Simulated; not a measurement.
## The perfect Ni wire of staggered 3-rings

Aim: is the Ni wire of staggered 3-rings a metal or a semiconductor?

Main program and level: unnamed code; DFT PBE, plane waves, PAW; relaxation of a wire's period, in the first sound run; inputs show where later runs differ.

## Step 1: Set-up

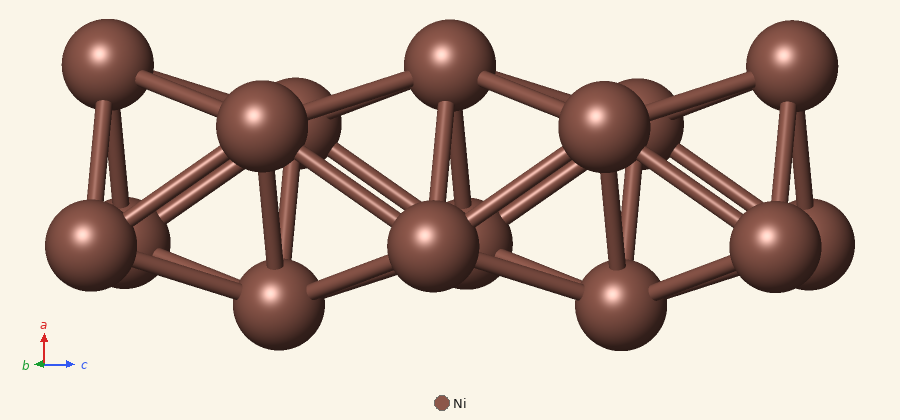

The cell as given, from the side, with the c axis across the page (nickel brown). 1×1×2 cells are drawn. Some periodic images of atoms are drawn too.

The cell holds 6 atoms: 6 Ni. Its edges and angles: a = 9.617 Å, b = 9.239 Å, c = 4.082 Å, α = 90.0°, β = 90.0°, γ = 90.0°. Vacuum lies along a and b. The structure's axis is c.

## Step 2: The relaxed wire

Band widths follow the bond lengths, so the wire is relaxed first. The atoms and the third cell vector are free; the box across stays fixed as vacuum. Moments are seeded so that a magnetic state can form if it lies lower. A Fermi-Dirac smearing is set since the result may be a metal. The pressure printed is a third of the stress's trace over the whole box, vacuum included; only the stress along the axis is relaxed.

input.yaml reads:

```yaml
crystal:
  lattice:
    - [9.617, 0.0, 0.0]
    - [0.0, 9.239, 0.0]
    - [0.0, 0.0, 4.0819860264]
  atoms:
    - { symbol: Ni, position: [0.426759556, 0.6320203, 0.0], spin: 0.8 }
    - { symbol: Ni, position: [0.426759556, 0.368005195, 0.0], spin: 0.8 }
    - { symbol: Ni, position: [0.646416409, 0.500012748, 0.0], spin: 0.8 }
    - { symbol: Ni, position: [0.353540605, 0.500012748, 0.5], spin: 0.8 }
    - { symbol: Ni, position: [0.573197458, 0.6320203, 0.5], spin: 0.8 }
    - { symbol: Ni, position: [0.573197458, 0.368005195, 0.5], spin: 0.8 }
magnetization:
  spin_polarized: true
kpoints:
  mp_grid: { grid: [1, 1, 20] }
scf:
  occupations: { method: fermi_dirac, width: 0.05 }
hamiltonian:
  xc: pbe
relax:
  cell: { fix: [a, b, alpha, beta, gamma] }
  max_steps: 60
```

Run with:

```
> dft run input.yaml --threads 8 --pin off --max-ram 16384MiB --backend cpu --events-out ev --progress --plain --runs-dir out
```

Numbers of over 12 decimals in the logs are rounded to 6 here.

Log:

```text
Engine: dft, x86_64-unknown-linux-gnu
Pseudopotentials: kind: paw
Pseudopotential: Ni, paw, valence charge 18, recommended cutoff 420 eV (normal), Ni.paw
Functional definition: PBE
  parameter kappa = 0.804
  parameter beta = 0.066725
  exchange = pbe_x(kappa = kappa, mu = beta*pi^2/3)
  correlation = pbe_c(beta = beta)
Crystal: 6 atoms, lattice volume = 362.690 Å³
Basis set: ecut = 420 eV, 7095 PW (Γ), exchange–correlation on 144×128×60 points (8 copies of the dense FFT grid, shifted against one another)
Bands: 68, of which v1, the nominal top of the filled ones, is band 54 counted from 1 (53 counted from 0)
Symmetry: 8 space group operations
Space group: Pmma (ITA 51), of the structure as read, at distance tolerance 7.1e-5 Å
Magnetic group: BNS 51.289 (UNI 387), of the structure as read, at distance tolerance 7.1e-5 Å
k-points: 11 of 20
Non-local potential: Ni, projectors of the file, l = 0: 3, l = 1: 2, l = 2: 3, l = 3: 1
PAW form: soft (Blöchl's): semilocal exchange-correlation on the pseudo side does not see the compensation charge
PAW one-centre angular grid: Ni, 590 points (default); XC on 64 Gauss nodes
Initial density: superposition of atomic densities (neutral atoms: chi_scale 0, normalization atom)
Starting moments: Σ|m| = 4.8 μB on 6 of 6 sites
Initial wavefunctions: pseudopotential atomic-orbital guess
Functional: x = pbe(κ = 0.804, μ = 0.219515), c = pbe(β = 0.066725)
SCF iter   1: F=—  HF=-35022.152629 eV  |F-HF|=—  |Δ(HF+E_count)|=         —  Δρ=3.14e-2 (↑3.14e-2 ↓2.08e-2)  dr2=1.29e1  dr2_m=8.03e-1  M=5.742 μB ∫|m|=5.841 μB  β_m=0.30  ethr=3.10e-3  ⟨swp⟩=7.8  Hψ=7026  notcnv=0  defer=3
Mixer restart at iter 1: flushing history
preconditioner: auto → LDOS  [metal: Δε(μ)=0.014 eV  Ē_g=5.188 eV  σ=0.050 eV  W_gap=0.07  n_scr=78 (ndim 8)  ℏωp=15.1 eV  f_vac=0.647  D(μ)=15.87/eV (n_scr^D=130)]
spin=Collinear: LDOS preconditioning applied to the charge; magnetization (m = ρ↑ − ρ↓) channel mixes plain (no charge-response kernel on spin).
SCF iter   2: F=—  HF=-35024.057287 eV  |F-HF|=—  |Δ(HF+E_count)|=    1.90e0  Δρ=2.22e-2 (↑2.22e-2 ↓1.22e-2)  dr2=3.06e0  dr2_m=5.47e-1  M=5.915 μB ∫|m|=6.056 μB  β_m=0.45  ethr=3.10e-3  ⟨swp⟩=3.0  Hψ=2647  notcnv=0  defer=106
SCF iter   3: F=—  HF=-35028.188803 eV  |F-HF|=—  |Δ(HF+E_count)|=    4.13e0  Δρ=7.35e-3 (↑4.94e-3 ↓7.35e-3)  dr2=8.24e-2  dr2_m=1.01e-1  M=5.969 μB ∫|m|=6.230 μB  β_m=0.56  ethr=2.84e-3  ⟨swp⟩=3.0  Hψ=2496  notcnv=0  defer=100
SCF iter   4: F=—  HF=-35029.127955 eV  |F-HF|=—  |Δ(HF+E_count)|=         —  Δρ=7.17e-3 (↑4.11e-3 ↓7.17e-3)  dr2=2.77e-1  dr2_m=1.28e-2  M=5.725 μB ∫|m|=6.062 μB  β_m=0.56  ethr=7.63e-5  ⟨swp⟩=3.6  Hψ=3061  notcnv=0  defer=101
SCF iter   5: F=—  HF=-35029.319963 eV  |F-HF|=—  |Δ(HF+E_count)|=   1.92e-1  Δρ=3.68e-3 (↑3.68e-3 ↓8.95e-4)  dr2=2.33e-2  dr2_m=1.37e-2  M=5.718 μB ∫|m|=6.100 μB  β_m=0.59  ethr=7.63e-5  ⟨swp⟩=3.0  Hψ=2986  notcnv=0  defer=101
SCF iter   6: F=—  HF=-35029.305043 eV  |F-HF|=—  |Δ(HF+E_count)|=   1.49e-2  Δρ=2.05e-3 (↑4.49e-4 ↓2.05e-3)  dr2=9.16e-3  dr2_m=4.20e-3  M=5.698 μB ∫|m|=6.071 μB  β_m=0.79  ethr=2.16e-5  ⟨swp⟩=2.5  Hψ=2931  notcnv=0  defer=107
SCF iter   7: F=—  HF=-35029.311157 eV  |F-HF|=—  |Δ(HF+E_count)|=   6.11e-3  Δρ=4.75e-4 (↑2.33e-4 ↓4.75e-4)  dr2=2.98e-4  dr2_m=3.53e-4  M=5.699 μB ∫|m|=6.074 μB  β_m=0.72  ethr=8.48e-6  ⟨swp⟩=2.0  Hψ=2317  notcnv=0  defer=107
SCF iter   8: F=—  HF=-35029.311989 eV  |F-HF|=—  |Δ(HF+E_count)|=   8.33e-4  Δρ=1.46e-4 (↑7.58e-5 ↓1.46e-4)  dr2=3.08e-5  dr2_m=2.95e-5  M=5.697 μB ∫|m|=6.072 μB  β_m=0.86  ethr=2.76e-7  ⟨swp⟩=2.5  Hψ=2735  notcnv=0  defer=107
SCF iter   9: F=—  HF=-35029.312066 eV  |F-HF|=—  |Δ(HF+E_count)|=   7.68e-5  Δρ=7.62e-5 (↑2.46e-5 ↓7.62e-5)  dr2=1.38e-5  dr2_m=4.57e-6  M=5.697 μB ∫|m|=6.072 μB  β_m=0.90  ethr=2.85e-8  ⟨swp⟩=2.4  Hψ=2899  notcnv=0  defer=107
SCF iter  10: F=—  HF=-35029.312070 eV  |F-HF|=—  |Δ(HF+E_count)|=   3.38e-6  Δρ=1.95e-5 (↑7.57e-6 ↓1.95e-5)  dr2=1.48e-6  dr2_m=4.60e-7  M=5.697 μB ∫|m|=6.072 μB  β_m=0.95  ethr=1.28e-8  ⟨swp⟩=2.0  Hψ=2168  notcnv=0  defer=107
SCF iter  11: F=—  HF=-35029.312070 eV  |F-HF|=—  |Δ(HF+E_count)|=   7.39e-7  Δρ=7.59e-6 (↑2.56e-6 ↓7.59e-6)  dr2=3.14e-7  dr2_m=4.68e-8  M=5.697 μB ∫|m|=6.072 μB  β_m=0.92  ethr=1.37e-9  ⟨swp⟩=2.0  Hψ=2229  notcnv=0  defer=107
SCF iter  12: F=—  HF=-35029.312070 eV  |F-HF|=—  |Δ(HF+E_count)|=   4.74e-8  Δρ=3.09e-6 (↑2.37e-6 ↓3.09e-6)  dr2=1.99e-7  dr2_m=7.13e-9  M=5.697 μB ∫|m|=6.072 μB  β_m=0.72  ethr=2.90e-10  ⟨swp⟩=2.0  Hψ=2184  notcnv=0  defer=107
SCF iter  13: F=-35029.312070 eV  HF=-35029.312070 eV  |F-HF|=2.70e-8  |Δ(HF+E_count)|=   4.71e-8  Δρ=2.68e-6 (↑6.43e-7 ↓2.68e-6)  dr2=3.16e-8  dr2_m=4.58e-9  M=5.697 μB ∫|m|=6.072 μB  ethr=9.26e-11  ⟨swp⟩=2.8  Hψ=5279  notcnv=0
SCF 1 converged in 13 iterations: F = -35029.312070 eV  dr2 = 3.16e-8
  greatest PAW one-centre occupation: 1.001 electrons in one spin orbital (limit 2), on the Ni atom at site 4 (counted from 0), in its partial waves of l = 1
relax step   1: F+E_penalty+E_count = -35029.31207036 eV  Δ(F+E_penalty+E_count) = +0.000e0 eV  max|allowed force component| = 1.078e0 eV/Å  Δτ_max = 0.0000 Å  P = -2.141 GPa  Ω = 362.690 Å³  fix = [a, b, alpha, beta, gamma]  reactions: a -1.948, b -1.935 GPa  (13 SCF iters, dr2 threshold 1.00e-7 eV, accepted)
Crystal: 6 atoms, lattice volume = 358.140 Å³
Basis set: ecut = 420 eV, 6987 PW (Γ), exchange–correlation on 144×128×60 points (8 copies of the dense FFT grid, shifted against one another)
Initial density: handed on by an earlier stage of this run
Starting moments: Σ|m| = 4.8 μB on 6 of 6 sites; this step starts from the density that it was given
Initial wavefunctions: those handed on with the density
iter 1 solved again at ethr=9.11e-5 eV; its pass at ethr=3.10e-3 eV (dr2=9.83e-2 eV) is discarded
SCF iter   1: F=—  HF=-35029.542331 eV  |F-HF|=—  |Δ(HF+E_count)|=         —  Δρ=4.68e-3 (↑2.84e-3 ↓4.68e-3)  dr2=1.00e-1  dr2_m=1.58e-2  M=5.710 μB ∫|m|=6.072 μB  β_m=0.30  ethr=9.11e-5  ⟨swp⟩=2.8  Hψ=7520  notcnv=0
preconditioner: auto → LDOS  [metal: Δε(μ)=0.018 eV  Ē_g=5.013 eV  σ=0.050 eV  W_gap=0.09  n_scr=78 (ndim 8)  ℏωp=15.2 eV  f_vac=0.682  D(μ)=8.60/eV (n_scr^D=58)]
spin=Collinear: LDOS preconditioning applied to the charge; magnetization (m = ρ↑ − ρ↓) channel mixes plain (no charge-response kernel on spin).
SCF iter   2: F=—  HF=-35029.524521 eV  |F-HF|=—  |Δ(HF+E_count)|=   1.78e-2  Δρ=2.73e-3 (↑1.39e-3 ↓2.73e-3)  dr2=8.24e-3  dr2_m=7.52e-3  M=5.695 μB ∫|m|=6.055 μB  β_m=0.35  ethr=9.11e-5  ⟨swp⟩=2.2  Hψ=2470  notcnv=0
[...]
relax step   5: F+E_penalty+E_count = -35029.62121461 eV  Δ(F+E_penalty+E_count) = -1.209e-3 eV  max|allowed force component| = 2.550e-3 eV/Å  Δτ_max = 0.0037 Å  P = +0.075 GPa  Ω = 353.653 Å³  energy of the carried Pulay correction = +7.060e-4 eV  fix = [a, b, alpha, beta, gamma]  reactions: a +0.065, b +0.103 GPa  (7 SCF iters, dr2 threshold 1.10e-7 eV, accepted)
[...]
relax step   6: F+E_penalty+E_count = -35029.62125187 eV  Δ(F+E_penalty+E_count) = -3.726e-5 eV  max|allowed force component| = 1.067e-3 eV/Å  Δτ_max = 0.0006 Å  P = +0.055 GPa  Ω = 354.033 Å³  energy of the carried Pulay correction = +6.759e-4 eV  fix = [a, b, alpha, beta, gamma]  reactions: a +0.061, b +0.104 GPa  (8 SCF iters, dr2 threshold 8.06e-9 eV, accepted)
Basis set: ecut = 420 eV, 6939 PW (Γ), exchange–correlation on 144×128×54 points (8 copies of the dense FFT grid, shifted against one another)
Initial wavefunctions: pseudopotential atomic-orbital guess (no wavefunctions were taken with the density)
iter 1 solved again at ethr=5.82e-6 eV; its pass at ethr=3.10e-3 eV (dr2=6.29e-3 eV) is discarded
SCF iter   1: F=—  HF=-35029.620100 eV  |F-HF|=—  |Δ(HF+E_count)|=         —  Δρ=5.27e-5 (↑1.79e-5 ↓5.27e-5)  dr2=1.16e-5  dr2_m=1.20e-6  M=5.607 μB ∫|m|=5.950 μB  β_m=0.65  ethr=5.82e-6  ⟨swp⟩=3.0  Hψ=10154  notcnv=0
eigensolver tolerance schedule: the retry pair's looser diagonalisation over-reported the residual by 541.44 of it (diagonalisation noise at an unbounded share of the residual, at the tolerance the schedule requests for it); recorded, not acted on — ethr = c·dr2/N_el stays at c = 1.0e-1
preconditioner: auto → LDOS  [metal: Δε(μ)=0.008 eV  Ē_g=5.196 eV  σ=0.050 eV  W_gap=0.04  n_scr=12 (ndim 8)  ℏωp=15.3 eV  f_vac=0.686  D(μ)=8.60/eV (n_scr^D=58)]
spin=Collinear: LDOS preconditioning applied to the charge; magnetization (m = ρ↑ − ρ↓) channel mixes plain (no charge-response kernel on spin).
SCF iter   2: F=—  HF=-35029.620305 eV  |F-HF|=—  |Δ(HF+E_count)|=   2.05e-4  Δρ=2.27e-5 (↑2.27e-5 ↓2.14e-5)  dr2=6.55e-6  dr2_m=1.06e-8  M=5.607 μB ∫|m|=5.949 μB  β_m=0.57  ethr=1.07e-8  ⟨swp⟩=2.5  Hψ=2706  notcnv=0
SCF iter   3: F=—  HF=-35029.620304 eV  |F-HF|=—  |Δ(HF+E_count)|=   7.82e-7  Δρ=1.54e-5 (↑7.06e-6 ↓1.54e-5)  dr2=5.76e-7  dr2_m=2.57e-7  M=5.606 μB ∫|m|=5.949 μB  β_m=0.59  ethr=6.07e-9  ⟨swp⟩=2.2  Hψ=1919  notcnv=0
SCF iter   4: F=—  HF=-35029.620304 eV  |F-HF|=—  |Δ(HF+E_count)|=   4.92e-7  Δρ=1.32e-5 (↑1.32e-5 ↓5.98e-6)  dr2=8.75e-7  dr2_m=6.48e-8  M=5.606 μB ∫|m|=5.949 μB  β_m=0.59  ethr=5.33e-10  ⟨swp⟩=2.0  Hψ=2560  notcnv=0
SCF iter   5: F=—  HF=-35029.620304 eV  |F-HF|=—  |Δ(HF+E_count)|=   3.81e-8  Δρ=2.30e-6 (↑2.30e-6 ↓1.84e-6)  dr2=1.11e-7  dr2_m=9.05e-9  M=5.606 μB ∫|m|=5.949 μB  β_m=0.51  ethr=5.33e-10  ⟨swp⟩=2.0  Hψ=2154  notcnv=0
SCF iter   6: F=—  HF=-35029.620304 eV  |F-HF|=—  |Δ(HF+E_count)|=   6.71e-9  Δρ=8.42e-7 (↑8.42e-7 ↓7.48e-7)  dr2=2.16e-9  dr2_m=1.09e-9  M=5.606 μB ∫|m|=5.949 μB  β_m=0.73  ethr=1.03e-10  ⟨swp⟩=2.0  Hψ=2153  notcnv=0
SCF iter   7: F=—  HF=-35029.620304 eV  |F-HF|=—  |Δ(HF+E_count)|=   4.58e-9  Δρ=4.67e-7 (↑3.99e-7 ↓4.67e-7)  dr2=2.14e-9  dr2_m=1.01e-10  M=5.606 μB ∫|m|=5.949 μB  β_m=0.62  ethr=2.00e-12  ⟨swp⟩=3.3  Hψ=3088  notcnv=0
SCF iter   8: F=—  HF=-35029.620304 eV  |F-HF|=—  |Δ(HF+E_count)|=  8.44e-10  Δρ=2.22e-7 (↑1.58e-7 ↓2.22e-7)  dr2=3.24e-10  dr2_m=3.28e-11  M=5.606 μB ∫|m|=5.949 μB  β_m=0.62  ethr=1.98e-12  ⟨swp⟩=2.0  Hψ=2004  notcnv=0
SCF iter   9: F=—  HF=-35029.620304 eV  |F-HF|=—  |Δ(HF+E_count)|=  1.53e-10  Δρ=7.72e-8 (↑5.41e-8 ↓7.72e-8)  dr2=1.25e-11  dr2_m=7.47e-12  M=5.606 μB ∫|m|=5.949 μB  β_m=0.64  ethr=1.00e-12  ⟨swp⟩=2.0  Hψ=1924  notcnv=0
SCF iter  10: F=-35029.620304 eV  HF=-35029.620304 eV  |F-HF|=1.46e-11  |Δ(HF+E_count)|=  4.37e-11  Δρ=6.28e-8 (↑3.79e-8 ↓6.28e-8)  dr2=9.89e-12  dr2_m=5.41e-12  M=5.606 μB ∫|m|=5.949 μB  ethr=1.00e-12  ⟨swp⟩=3.2  Hψ=5164  notcnv=0
SCF 7 converged in 10 iterations: F = -35029.620304 eV  dr2 = 9.89e-12
relax step   7: F+E_penalty+E_count = -35029.62030445 eV  Δ(F+E_penalty+E_count) = +9.474e-4 eV  max|allowed force component| = 1.135e-3 eV/Å  Δτ_max = 0.0000 Å  P = +0.060 GPa  Ω = 354.033 Å³  fix = [a, b, alpha, beta, gamma]  reactions: a +0.064, b +0.107 GPa  stress off target by 1.07e-2 GPa on what of the cell is left free  SCF on the basis re-selected at this cell (its energy is not comparable with the rows above)  (10 SCF iters)
basis re-selected at this cell: Δ(F+E_penalty+E_count) = +9.474e-4 eV, ΔP = +0.005 GPa vs the last step (what re-selecting the basis moved, of the pressure what is left beyond the Pulay correction that the steps carried, after the strain that the cell walked since its last selection, with what the two solves' SCF thresholds leave and, on support functions, any second-order correction that the steps lacked; it is no measure of the basis error at this ecutwfc). The dense FFT grid was sized anew with the basis: this SCF ran on 72×64×27 points, the steps before it on 72×64×30, so part of this shift can come from that change (see relax.cell in the input reference). [rest of the remark cut]
SCF converged after 10 iterations
Magnetization: 5.6058 μB (56.8029 up, 51.1971 down)
Absolute magnetization: 5.9512 μB (∫|ρ↑−ρ↓|, with the PAW one-centre terms)
Spin contamination: 0.0428 ħ² per cell (⟨S²⟩ above its minimum at these occupations)
Per-site moments (μB) at R_I (Å): [(0.877843, 0.957699), (0.877843, 0.957699), (0.874431, 0.959039), (0.874431, 0.959039), (0.877843, 0.957699), (0.877843, 0.957699)]
Free energy (F): -35029.620304 eV
Harris-Foulkes:  -35029.620304 eV  (|F-HF|=1.46e-11)
Internal energy: -35029.548164 eV  (E = F + TS)
E sigma→0 (E₀):  -35029.584234 eV
Entropy (-TS):   -0.072140 eV (-12.023 meV/atom)
Fermi energy:    -0.066781 eV
--- Per-component energies (eV) ---
  E_band       = -3638.714716
  E_kinetic    = 1690.294294
  E_local      = -67953.802917  (includes V_loc(G=0)·N_el)
  E_nonlocal   = 3848.552183
  E_hartree    = 31308.001428
  E_xc         = -495.544309
  E_vxc        = -637.620331  (∫ρ·V_xc dr)
  E_paw        = -9806.389663  (= ΣΔE_a)
  E_vpaw       = -3202.143218  (= ΣTr[D̂ρ^β])
  E_aug_tail   = 0.003123  (compensation charges beyond the density's cutoff)
  E_ewald      = 6379.337697
  E_smearing   = -0.072140  (= −TS)
  E_closure    = -0.000000  (closes the sum)
  Σ components = -35029.620304   (vs F -35029.620304, Δ=0.00e0)
--- Forces (eV/Å), atoms counted from 1 ---
  atom   1  Ni    -0.00113494     0.00082444    -0.00000000
  atom   2  Ni    -0.00113494    -0.00082444     0.00000000
  atom   3  Ni     0.00080388     0.00000000     0.00000000
  atom   4  Ni    -0.00080388    -0.00000000    -0.00000000
  atom   5  Ni     0.00113494     0.00082444    -0.00000000
  atom   6  Ni     0.00113494    -0.00082444     0.00000000
  max |Σ_I F_I| component: 2.17e-19 eV/Å
--- Stress (GPa, compression-positive) ---
        0.064022      -0.000000       0.000000
       -0.000000       0.106579      -0.000000
        0.000000      -0.000000       0.010730
  P = ⅓ Tr σ = 0.0604 GPa (0.604 kbar)
--- Relaxed structure (6 steps of the walk, 6 accepted, 1 SCFs on fresh bases) ---
  F+E_penalty+E_count = -35029.62030445 eV   max|allowed force component| = 1.135e-3 eV/Å   (the final SCF, on the basis selected at the relaxed cell)
  cell:  # Å, volume = 354.0334 Å³
    - [9.617, 0, 0]
    - [0, 9.239, 0]
    - [0, 0, 3.984553]
  atoms:
    - { symbol: Ni, position: [0.430113, 0.625659, -7.992213184036252e-19] }
    - { symbol: Ni, position: [0.430113, 0.374366, 7.992213184036252e-19] }
    - { symbol: Ni, position: [0.639575, 0.500013, 0] }
    - { symbol: Ni, position: [0.360382, 0.500013, 0.500000] }
    - { symbol: Ni, position: [0.569844, 0.625659, 0.500000] }
    - { symbol: Ni, position: [0.569844, 0.374366, 0.500000] }
```

Wall time 34 s (8 threads of Intel Xeon 6975P-C (Granite Rapids), shared host); peak memory 1.5 GiB; 4 min of CPU time.

Step by step:

```
step  energy less that of the first step (eV)  largest force component (eV/Å)  pressure (GPa)  volume (Å³)
   1                                   0.0000                          1.0783           -2.14       362.69
   2                                  -0.2283                          0.6012           -1.14       358.14
   3                                  -0.3024                          0.2003            0.42       353.26
   4                                  -0.3079                          0.0246            0.10       352.35
   5                                  -0.3091                          0.0026            0.07       353.65
   6                                  -0.3092                          0.0011            0.06       354.03
  7*                                  -0.3082                          0.0011            0.06       354.03
```

Relaxation steps marked * repeat the geometry before them on a plane-wave basis chosen anew for their cell, so energy and pressure can jump there.

Forces are held to the 8 operations that the run works with; a distortion that breaks them can't arise in this run.

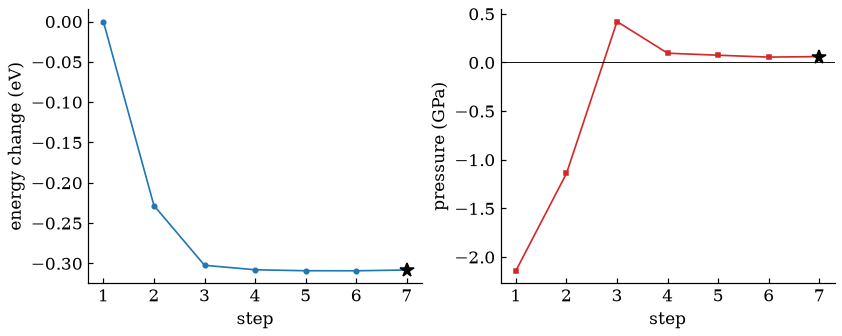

Energy and pressure along the relaxation. Stars mark steps on a basis chosen anew.

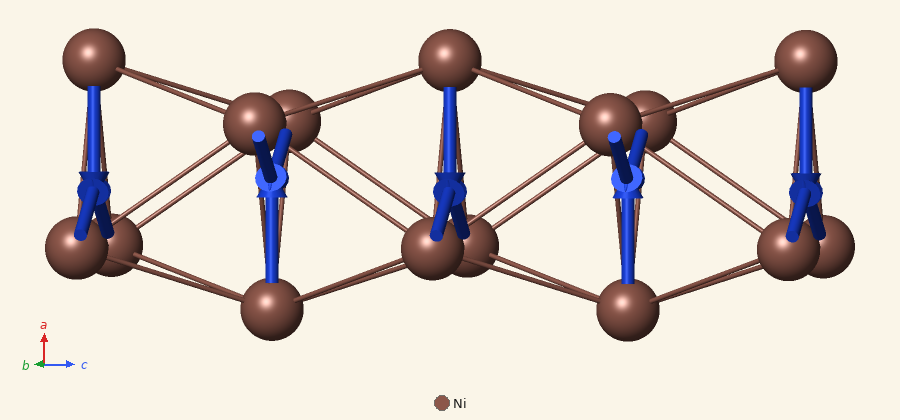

Displacements in the relaxation, exaggerated, measured against the changing cell; the longest in the cell stands for 0.07 Å. 1×1×2 cells are drawn. Some periodic images of atoms are drawn too.

```
cell as run  before  after  change
      c (Å)   4.082  3.985  -2.4 %
```

The atoms that moved most (Å, along periodic axes as changes of fractional coordinates times the final cell, across vacuum about the mean position):

```
atom      dx      dy     dz  length
 Ni6  -0.032   0.059  0.000   0.067
 Ni2   0.032   0.059  0.000   0.067
 Ni5  -0.032  -0.059  0.000   0.067
 Ni1   0.032  -0.059  0.000   0.067
 Ni4   0.066   0.000  0.000   0.066
 Ni3  -0.066   0.000  0.000   0.066
```

The relaxed structure:

```xyz
6
Lattice="9.6170 0.0000 0.0000 0.0000 9.2390 0.0000 0.0000 0.0000 3.9846" Properties=species:S:1:pos:R:3
Ni    4.1364    5.7805    0.0000
Ni    4.1364    3.4588    0.0000
Ni    6.1508    4.6196    0.0000
Ni    3.4658    4.6196    1.9923
Ni    5.4802    5.7805    1.9923
Ni    5.4802    3.4588    1.9923
```

Numbers from this step:

```
energy at zero smearing    : -35029.5842 eV
total moment               : 5.606 μB
absolute moment            : 5.951 μB
cell length along the wire : 3.985 Å
```

Site moment by atom:

```
atom  site moment (μB)
 Ni1             0.878
 Ni2             0.878
 Ni3             0.874
 Ni4             0.874
 Ni5             0.878
 Ni6             0.878
```

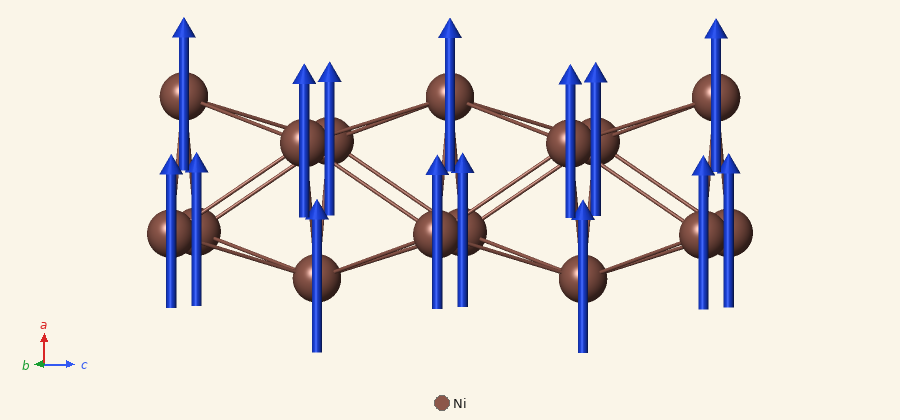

Site moment as arrows, the longest 0.878 μB. Up and down stand for the sign. Arrows give size and sign along the axis of quantisation, drawn up and down the page. 1×1×2 cells are drawn. Some periodic images of atoms are drawn too.

The cell's length comes to 3.985 Å with an absolute moment of 5.95 μB a cell.

(Continued in part 2 of 3.)

[Logs are printed without paths, hosts, clocks, repeated set-up lines and the standing remarks that a program may print on its own settings, such as how far it seeks lower states.]

[Hosts, paths, dates, database ids (printed as entryN), source tags and the programs' standing remarks are cut or masked in the printed files.]
